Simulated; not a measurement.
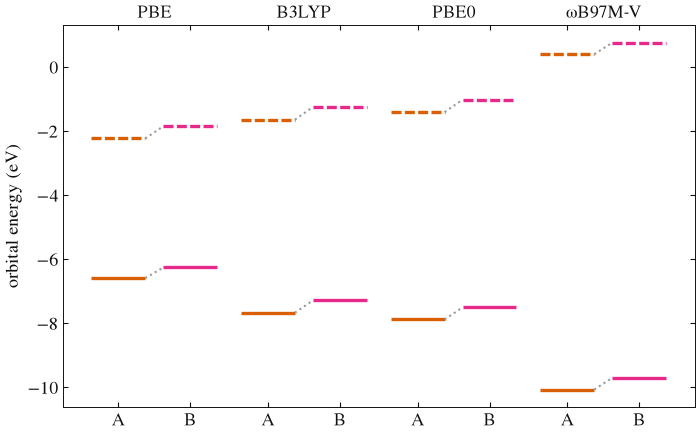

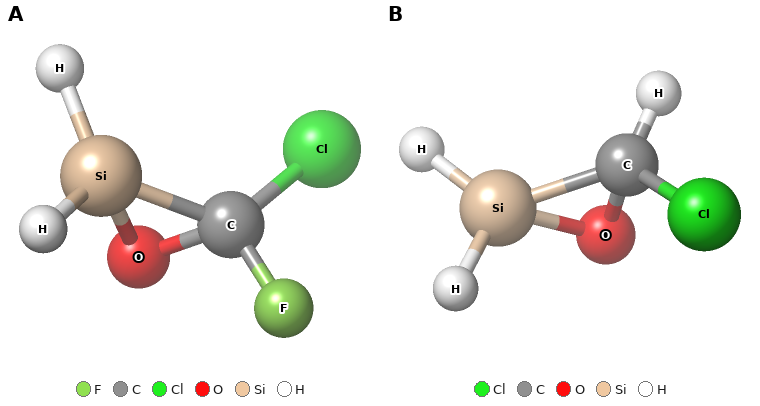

One change: A, CH₂ClFOSi (SMILES F[C@@]1(Cl)O[SiH2]1), becomes B, CH₃ClOSi (SMILES Cl[C@H]1O[SiH2]1). F on C is replaced by H. HOMO (solid) and LUMO (dashed) computed in def2-TZVPP at PBE0-D4/def2-TZVP geometries, both minima by their frequencies, gas phase. Empty levels above zero depend strongly on the basis.

### What does the change do to HOMO and LUMO?

PBE: the HOMO rises by 0.33 eV, the LUMO rises by 0.38 eV, and the separation goes from 4.36 to 4.41 eV. B3LYP: the HOMO rises by 0.38 eV, the LUMO rises by 0.40 eV, and the separation goes from 6.03 to 6.04 eV. PBE0: the HOMO rises by 0.37 eV, the LUMO rises by 0.39 eV, and the separation goes from 6.47 to 6.49 eV. ωB97M-V: the HOMO rises by 0.37 eV, the LUMO rises by 0.37 eV, and the separation goes from 10.47 to 10.46 eV.

### Do the functionals agree on the effect?

They agree on the direction for both levels; the HOMO shift lies between 0.33 and 0.38 eV and the LUMO shift between 0.37 and 0.40 eV, while the separations themselves differ by up to 6.1 eV between functionals.
